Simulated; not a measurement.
# Screened interactions in SrMoO3 (Pm-3m)

Aim: U, U′ and J for the Mo t2g shell of SrMoO3 (Pm-3m).

Main program and level: unnamed code; non-magnetic LDA, then constrained RPA, plane waves, PAW.

**1. Set-up**

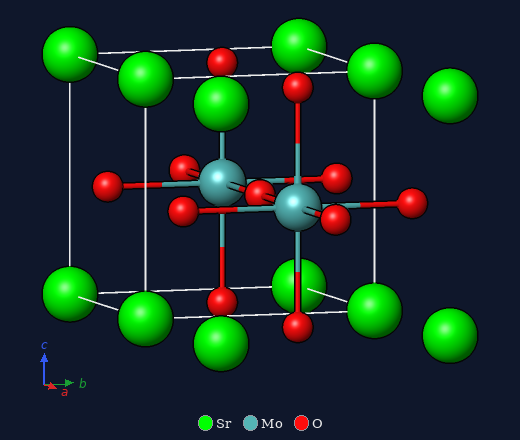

The starting structure, seen slightly off an axis (strontium green, molybdenum teal, oxygen red). 2×1×1 cells are drawn. Some periodic images of atoms are drawn too.

 The program's search for lower electronic states was switched off, so nothing shows that the state found is the lowest. The default PAW set here is soft_2. Its files were made with PBE.

**2. LDA bands and orbital weights**

This step: DFT, LDA, plane waves, PAW.

input.yaml

```yaml
crystal:
  lattice:
    - [0.0, -3.976, 0.0]
    - [0.0, 0.0, 3.976]
    - [-3.976, 0.0, 0.0]
  atoms:
    - { symbol: Sr, position: [0.0, 0.0, 0.0] }
    - { symbol: Mo, position: [0.5, 0.5, 0.5] }
    - { symbol: O, position: [0.5, 0.5, 0.0] }
    - { symbol: O, position: [0.5, 0.0, 0.5] }
    - { symbol: O, position: [0.0, 0.5, 0.5] }
kpoints:
  mp_grid: { grid: [8, 8, 8] }
  band_path:
    path:
      - [[0.0, 0.0, 0.0], [0.0, 0.5, 0.0], [0.5, 0.5, 0.0], [0.0, 0.0, 0.0], [0.5, 0.5, 0.5], [0.0, 0.5, 0.0]]
      - [[0.5, 0.5, 0.5], [0.5, 0.5, 0.0]]
    npoints: 10
hamiltonian:
  xc: lda
scf:
  occupations: { method: gaussian, width: 0.08 }
  n_extra_bands: 19
  max_iter: 150
  lower_state_search: "off"
output:
  eigenvalues: true
  fatbands: true
  write_density: true
  write_potential: true
  elf: true
  volumetric_format: npy
```

Launch:

```console
$ dft run input.yaml --threads 16 --pin off --max-ram 36864MiB --backend cpu --events-out ev --progress --plain --runs-dir out
```

Numbers of over 12 decimals in the logs are rounded to 6 here.

The log of the run:

```text
scf.n_extra_bands = 19 over 21 filled bands (N_el = 42.0): the run solves 40 bands
Engine: dft, x86_64-unknown-linux-gnu
Pseudopotentials: kind: paw
Pseudopotential: Sr, paw, valence charge 10, recommended cutoff 420 eV (normal), Sr.paw
Pseudopotential: Mo, paw, valence charge 14, recommended cutoff 420 eV (normal), Mo.paw
Pseudopotential: O, paw, valence charge 6, recommended cutoff 420 eV (normal), O.paw
Functional definition: SPW92
  exchange = slater_x
  correlation = pw_c
Crystal: 5 atoms, lattice volume = 62.855 Å³
Basis set: ecut = 420 eV, 1237 PW (Γ)
Bands: 40, of which v1, the nominal top of the filled ones, is band 21 counted from 1 (20 counted from 0)
Symmetry: 48 space group operations
Space group: Pm-3m (ITA 221), of the structure as read, at distance tolerance 4.0e-5 Å
k-points: 35 of 512
Non-local potential: Sr, projectors of the file, l = 0: 3, l = 1: 2, l = 2: 2
Non-local potential: Mo, projectors of the file, l = 0: 3, l = 1: 2, l = 2: 2, l = 3: 1
Non-local potential: O, projectors of the file, l = 0: 2, l = 1: 2, l = 2: 1
PAW form: soft (Blöchl's): semilocal exchange-correlation on the pseudo side does not see the compensation charge
PAW frozen core: Sr, regenerated for the run's functional, and the local potential with it (the file was generated under x = pbe(κ = 0.804, μ = 0.219515), c = pbe(β = 0.066725))
PAW frozen core: Mo, regenerated for the run's functional, and the local potential with it (the file was generated under x = pbe(κ = 0.804, μ = 0.219515), c = pbe(β = 0.066725))
PAW frozen core: O, regenerated for the run's functional, and the local potential with it (the file was generated under x = pbe(κ = 0.804, μ = 0.219515), c = pbe(β = 0.066725))
PAW one-centre angular grid: Sr, 110 points (default); XC on 64 Gauss nodes
PAW one-centre angular grid: Mo, 590 points (default); XC on 64 Gauss nodes
PAW one-centre angular grid: O, 110 points (default); XC on 64 Gauss nodes
Initial density: superposition of atomic densities (neutral atoms: chi_scale 0, normalization atom), corrected by the library's trained network
Initial wavefunctions: pseudopotential atomic-orbital guess
Functional: x = slater, c = lda
SCF iter   1: F=—  HF=-9958.208281 eV  |F-HF|=—  |Δ(HF+E_count)|=         —  Δρ=1.59e-2  dr2=1.37e-1  ethr=1.77e-3  ⟨swp⟩=8.0  Hψ=7281  notcnv=0  defer=258
preconditioner: auto → Resta (q_TF=auto, 2.551 Å⁻¹)  ε∞=3.0  [insulator: Δε(μ)=0.231 eV  Ē_g=18.708 eV  σ=0.080 eV  W_gap=0.63  n_scr=18 (ndim 8)  ℏωp=26.5 eV  f_vac=0.002  D(μ)=0.71/eV (n_scr^D=0)  ε∞_Penn≈3.0]
SCF iter   2: F=—  HF=-9958.180391 eV  |F-HF|=—  |Δ(HF+E_count)|=   2.79e-2  Δρ=7.61e-3  dr2=3.65e-2  ethr=3.25e-4  ⟨swp⟩=1.8  Hψ=1833  notcnv=0  defer=352
SCF iter   3: F=—  HF=-9958.170890 eV  |F-HF|=—  |Δ(HF+E_count)|=   9.50e-3  Δρ=1.06e-3  dr2=2.59e-4  ethr=8.69e-5  ⟨swp⟩=2.0  Hψ=1530  notcnv=0  defer=352
SCF iter   4: F=—  HF=-9958.170818 eV  |F-HF|=—  |Δ(HF+E_count)|=   7.29e-5  Δρ=2.89e-4  dr2=6.40e-5  ethr=6.18e-7  ⟨swp⟩=2.0  Hψ=1589  notcnv=0  defer=352
SCF iter   5: F=—  HF=-9958.170798 eV  |F-HF|=—  |Δ(HF+E_count)|=   1.94e-5  Δρ=3.69e-5  dr2=1.52e-6  ethr=1.52e-7  ⟨swp⟩=2.0  Hψ=1391  notcnv=0  defer=371
SCF iter   6: F=-9958.170798 eV  HF=-9958.170798 eV  |F-HF|=7.89e-8  |Δ(HF+E_count)|=   2.82e-7  Δρ=1.02e-5  dr2=9.97e-8  ethr=2.38e-10  ⟨swp⟩=11.3  Hψ=7345  notcnv=0
SCF 1 converged in 6 iterations: F = -9958.170798 eV  dr2 = 9.97e-8
  greatest PAW one-centre occupation: 0.999 electrons in one spin orbital (limit 2), on the Mo atom at site 1 (counted from 0), in its partial waves of l = 0
NSCF: frozen V_eff on 62 k-points
SCF converged after 6 iterations
Free energy (F): -9958.170798 eV
Harris-Foulkes:  -9958.170798 eV  (|F-HF|=7.89e-8)
Internal energy: -9958.168461 eV  (E = F + TS)
E sigma→0 (E₀):  -9958.169629 eV
Entropy (-TS):   -0.002337 eV (-0.467 meV/atom)
Fermi energy:    13.462629 eV
--- Per-component energies (eV) ---
  E_band       = -183.883083
  E_kinetic    = 1209.127842
  E_local      = -2663.377981  (includes V_loc(G=0)·N_el)
  E_nonlocal   = 501.736865
  E_hartree    = 869.599977
  E_xc         = -571.918043
  E_vxc        = -670.734591  (∫ρ·V_xc dr)
  E_paw        = -6126.968984  (= ΣΔE_a)
  E_vpaw       = -299.855913  (= ΣTr[D̂ρ^β])
  E_aug_tail   = 0.007554  (compensation charges beyond the density's cutoff)
  E_ewald      = -3177.433408
  E_core_change = 1.057716  (= ΣΔE_core)
  E_smearing   = -0.002337  (= −TS)
  E_closure    = 0.000000  (closes the sum)
  Σ components = -9958.170798   (vs F -9958.170798, Δ=0.00e0)
--- Band table (eV; the first three rows and the last of 35) ---
  k-point 0: bands = [... 17 lower, 9.5786, 9.5786, 9.5786, 11.4853, 11.4853, 11.4853, 15.2559, 15.2559, ... 15 higher]
  k-point 1: bands = [... 17 lower, 9.0636, 9.4834, 9.4834, 11.5133, 11.9798, 11.9798, 15.2595, 15.6929, ... 15 higher]
  k-point 2: bands = [... 17 lower, 8.5408, 9.3804, 9.3804, 11.5831, 12.9435, 12.9435, 15.2647, 16.2825, ... 15 higher]
  k-point 34: bands = [... 17 lower, 10.0929, 10.0929, 10.0929, 15.2566, 15.2566, 15.2566, 16.8687, 16.8687, ... 15 higher]
```

It took 0.89 s on 16 threads of Intel Xeon 6975P-C (Granite Rapids), shared host; peak memory 0.55 GiB; 7 s of CPU time.

The electronic bands at the labelled points (eV, zero at the Fermi level):

```
    point  band 18  band 19  band 20  band 21  band 22  band 23  band 24  band 25
        Γ    -3.88    -3.88    -3.88    -1.98    -1.98    -1.98     1.79     1.79
        X    -5.26    -4.17    -4.17    -1.78     0.71     0.71     1.81     3.81
        M    -4.91    -4.89    -3.45     0.74     0.74     1.49     2.95     4.48
        Γ    -3.88    -3.88    -3.88    -1.98    -1.98    -1.98     1.79     1.79
        R    -3.37    -3.37    -3.37     1.79     1.79     1.79     3.41     3.41
        X    -5.26    -4.17    -4.17    -1.78     0.71     0.71     1.81     3.81
jump to R    -3.37    -3.37    -3.37     1.79     1.79     1.79     3.41     3.41
        M    -4.91    -4.89    -3.45     0.74     0.74     1.49     2.95     4.48
```

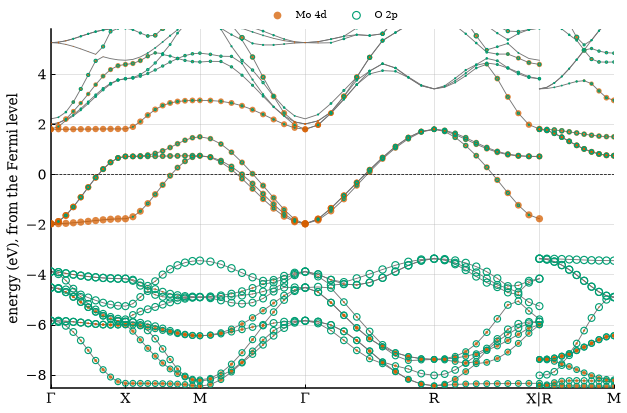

Electronic bands along the path; dots are coloured as in the legend, and their area grows with the weight.

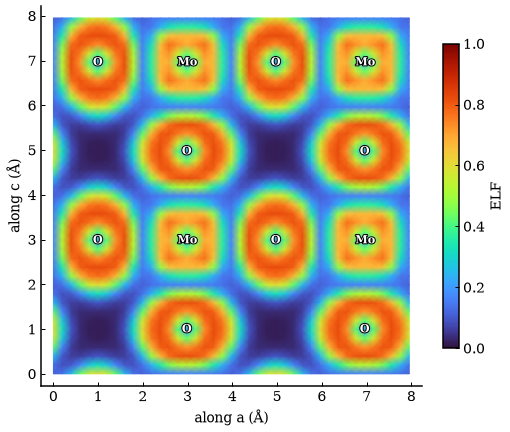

ELF in the ac plane at fractional y = 0.500, with atoms of Mo and O within 0.2 Å of it. It is the smooth field of the valence electrons, not physical close to the nuclei. The map starts off the cell's origin, so that atoms lie inside it.

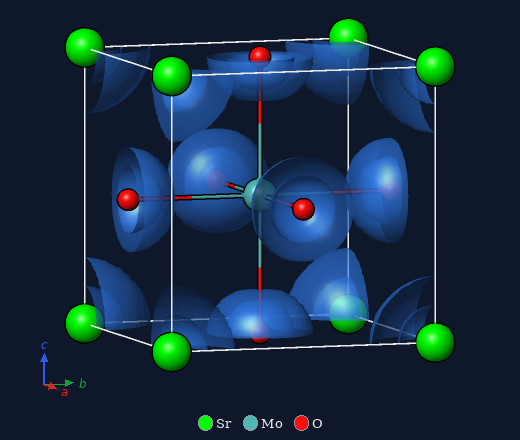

Surface of ELF = 0.79.

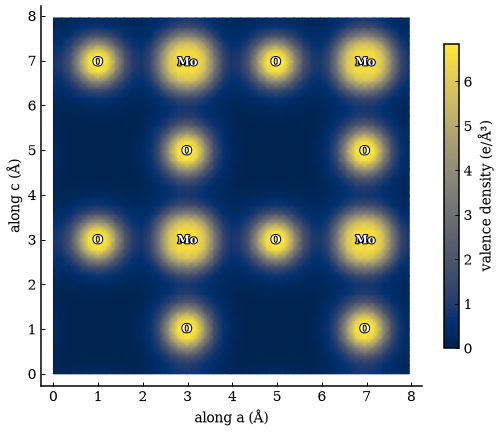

Valence density in the ac plane at fractional y = 0.500, with atoms of Mo and O within 0.2 Å of it. It is the smooth field of the valence electrons, not physical close to the nuclei. The map starts off the cell's origin, so that atoms lie inside it.

**3. Constrained RPA: Mo t2g, bands v1 to c2, 4×4×4 mesh, medium accuracy**

Constrained RPA screens the interaction with every transition except those inside the target bands, which a later many-body model would treat itself.

This step: constrained RPA on LDA, plane waves, PAW.

input.yaml, the sections that differ from step 2:

```yaml
kpoints:
  mp_grid: { grid: [8, 8, 8] }
output:
  crpa:
    kmesh: [4, 4, 4]
    target_bands: [v1, c2]
    projections: [{ species: Mo, l: d, shell: 4, orbitals: [dxz, dyz, dxy] }]
  local_orbitals:
    kmesh: [8, 8, 8]
    orbitals: [{ species: Mo, l: d, shell: 4, orbitals: [dxz, dyz, dxy] }]
    window: { bands: [v1, c2] }
    seedname: lo
# crystal, hamiltonian, scf: as in step 2
```

The log of the run:

```text
[...]
Crystal: 5 atoms, lattice volume = 62.855 Å³
Basis set: ecut = 420 eV, 1237 PW (Γ)
Bands: 40, of which v1, the nominal top of the filled ones, is band 21 counted from 1 (20 counted from 0)
Symmetry: 48 space group operations
[...]
k-points: 35 of 512
[...]
SCF iter   1: F=—  HF=-9958.208279 eV  |F-HF|=—  |Δ(HF+E_count)|=         —  Δρ=1.59e-2  dr2=1.37e-1  ethr=1.77e-3  ⟨swp⟩=8.0  Hψ=7281  notcnv=0  defer=258
[...]
SCF iter   6: F=-9958.170798 eV  HF=-9958.170798 eV  |F-HF|=7.89e-8  |Δ(HF+E_count)|=   2.82e-7  Δρ=1.02e-5  dr2=9.97e-8  ethr=2.38e-10  ⟨swp⟩=11.3  Hψ=7318  notcnv=0
SCF 1 converged in 6 iterations: F = -9958.170798 eV  dr2 = 9.97e-8
[...]
NSCF: frozen V_eff on 38 k-points
[...]
cRPA screening: q 1/64
cRPA screening: q 2/64
cRPA screening: q 8/64 (q-point 3)
cRPA screening: q 11/64 (q-point 6)
cRPA screening: q 23/64 (q-point 7)
cRPA screening: q 35/64 (q-point 11)
cRPA screening: q 38/64 (q-point 22)
cRPA screening: q 46/64 (q-point 23)
cRPA screening: q 58/64 (q-point 27)
cRPA screening: q 64/64 (q-point 43)
SCF converged after 6 iterations
Free energy (F): -9958.170798 eV
[...]
Internal energy: -9958.168461 eV  (E = F + TS)
E sigma→0 (E₀):  -9958.169629 eV
Entropy (-TS):   -0.002337 eV (-0.467 meV/atom)
Fermi energy:    13.462629 eV
[...]
--- Band table (eV; the first three rows and the last of 35) ---
  k-point 0: bands = [... 17 lower, 9.5786, 9.5786, 9.5786, 11.4853, 11.4853, 11.4853, 15.2559, 15.2559, ... 15 higher]
  k-point 1: bands = [... 17 lower, 9.0636, 9.4834, 9.4834, 11.5133, 11.9798, 11.9798, 15.2595, 15.6929, ... 15 higher]
  k-point 2: bands = [... 17 lower, 8.5408, 9.3804, 9.3804, 11.5831, 12.9435, 12.9435, 15.2647, 16.2825, ... 15 higher]
  k-point 34: bands = [... 17 lower, 10.0929, 10.0929, 10.0929, 15.2566, 15.2566, 15.2566, 16.8687, 16.8687, ... 15 higher]
--- cRPA (band scheme, projected local orbitals): target bands 21..23 (1-based), 3 Wannier function(s), 4×4×4 mesh, 46 bands' worth read of 51 solved, ecut_chi 136.0 eV, v(q+G=0) probe_charge, pair densities all_electron ---
  bands read: the sum over 46 bands ends inside a degenerate multiplet in 16 slots, whose members it reads at an even weight; the widest, k=0: bands 45 to 47 (counted from 1) at 2/3 each
  χ-basis size per q: N_G = 208..251
  window electrons = 2.0000, filled by tetrahedron_uncorrected; constrained ε̄⁻¹(q = 0, 0) head = 0.193852; min gauge Gram eig = 0.5944
  Kanamori averages over each shell's own Wannier functions (sites counted from 0, functions from 1):
    Site 1, 4D, 3 of 5 d orbitals (Wannier functions 1, 2, 3; wannier90's mr 2, 3, 5):
      screened: U = 2.9854 eV, U' = 2.3774 eV, J = 0.2913 eV
      screened, to within: U = 3.6e-3 eV, U' = 3.6e-3 eV, J = 4.5e-4 eV
      bare: V = 11.6302 eV, V' = 10.7254 eV, J = 0.4057 eV
  Hermiticity witness max|P − P†| over intra, direct and exchange elements: 7.11e-15 eV (screened), 1.43e-19 eV (bare)
  Reality witness max|Im| over intra, direct and exchange elements: 6.55e-20 eV (screened), 3.29e-19 eV (bare)
```

Wall time 6.5 s (16 threads); peak memory 0.82 GiB.

This step gave:

```
U                                                 : 2.985 eV
U prime (inter-orbital)                           : 2.377 eV
J                                                 : 0.2913 eV
bare V                                            : 11.63 eV
bare J                                            : 0.4057 eV
stated bound on U                                 : 0.003573 eV
U over bare V                                     : 0.2567
electrons in the window                           : 2.000
head of the constrained inverse dielectric matrix : 0.1939
least eigenvalue of the projection's overlap      : 0.5944
target functions                                  : 3
bands in the sums                                 : 46
r.m.s. miss of the model bands                    : 0.001095 eV
width of the target bands                         : 3.771 eV
weight of the projected orbitals in the window    : 0.7208
```

On the Mo t2g shell, screening brings the on-site interaction from 11.6 eV down to U = 2.99 eV.

Kanamori averages over each shell's functions. Crpa shells, by row:

```
site  element  shell  orbitals  U (eV)  U' (eV)  J (eV)  bare V (eV)  bare V' (eV)  bare J (eV)  bound on U (eV)
   2       Mo     4D         3   2.985    2.377  0.2913        11.63         10.73       0.4057         0.003573
```

Density-density elements U_iijj, eV. U matrix, by row:

```
orbital  Mo2 dxz  Mo2 dyz  Mo2 dxy
Mo2 dxz    2.985    2.377    2.377
Mo2 dyz    2.377    2.985    2.377
Mo2 dxy    2.377    2.377    2.985
```

Exchange elements U_ijji, eV. J matrix, by row:

```
orbital  Mo2 dxz  Mo2 dyz  Mo2 dxy
Mo2 dxz        -    0.291    0.291
Mo2 dyz    0.291        -    0.291
Mo2 dxy    0.291    0.291        -
```

Projected local orbitals of the target window. Electronic bands along the path, in eV, zero at the Fermi level; # counts the bands kept:

```
    point     #1     #2     #3
        Γ  -1.98  -1.98  -1.98
        X  -1.78   0.71   0.71
        M   0.74   0.74   1.49
        Γ  -1.98  -1.98  -1.98
        R   1.79   1.79   1.79
        X  -1.78   0.71   0.71
jump to R   1.79   1.79   1.79
        M   0.74   0.74   1.49
```

The same for Kohn-Sham, solved directly:

```
point     #1     #2     #3
    Γ  -1.98  -1.98  -1.98
    X  -1.78   0.71   0.71
    M   0.74   0.74   1.49
    Γ  -1.98  -1.98  -1.98
    R   1.79   1.79   1.79
    X  -1.78   0.71   0.71
    R   1.79   1.79   1.79
    M   0.74   0.74   1.49
```

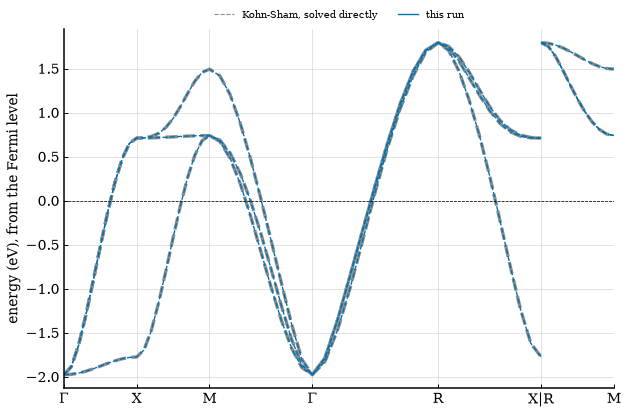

Electronic bands along the path; dashed: Kohn-Sham, solved directly.

Onsite levels, by row:

```
orbital  level less Fermi level (eV)
Mo2 dxz                       0.2555
Mo2 dyz                       0.2555
Mo2 dxy                       0.2555
```

Largest distinct elements between sites. Hoppings, by row:

```
   from       to     cell  distance (Å)   t (eV)
Mo2 dxy  Mo2 dxy    1 0 0         3.976  -0.4055
Mo2 dxz  Mo2 dxz  0 -1 -1         5.623  -0.1029
Mo2 dyz  Mo2 dyz   0 0 -1         3.976  -0.0441
Mo2 dxy  Mo2 dxy    0 0 2         7.952   0.0199
Mo2 dxy  Mo2 dxy  -2 0 -1         8.891  -0.0136
Mo2 dyz  Mo2 dxy   0 -1 1         5.623   0.0113
Mo2 dyz  Mo2 dyz   2 -2 0         11.25  -0.0072
Mo2 dxy  Mo2 dxy  -1 -1 1         6.887  -0.0061
Mo2 dxy  Mo2 dyz  -1 -1 1         6.887   0.0054
Mo2 dxy  Mo2 dxy  0 -1 -1         5.623   0.0047
Mo2 dyz  Mo2 dyz    0 2 1         8.891   0.0038
Mo2 dxz  Mo2 dxz   0 -3 0         11.93   -0.003
```

[end of part 1 of 2]

[Paths, hosts, dates, memory and timing lines, banners, echoed tables and standing remarks are left out of the program output.]

[Logs are printed without paths, hosts, clocks, repeated set-up lines and the standing remarks that a program may print on its own settings, such as how far it seeks lower states.]

[Runs of the session that timed out or met a known fault of the program may be left out.]

[Hosts, paths, dates, database ids (printed as entryN), source tags and the programs' standing remarks are cut or masked in the printed files.]
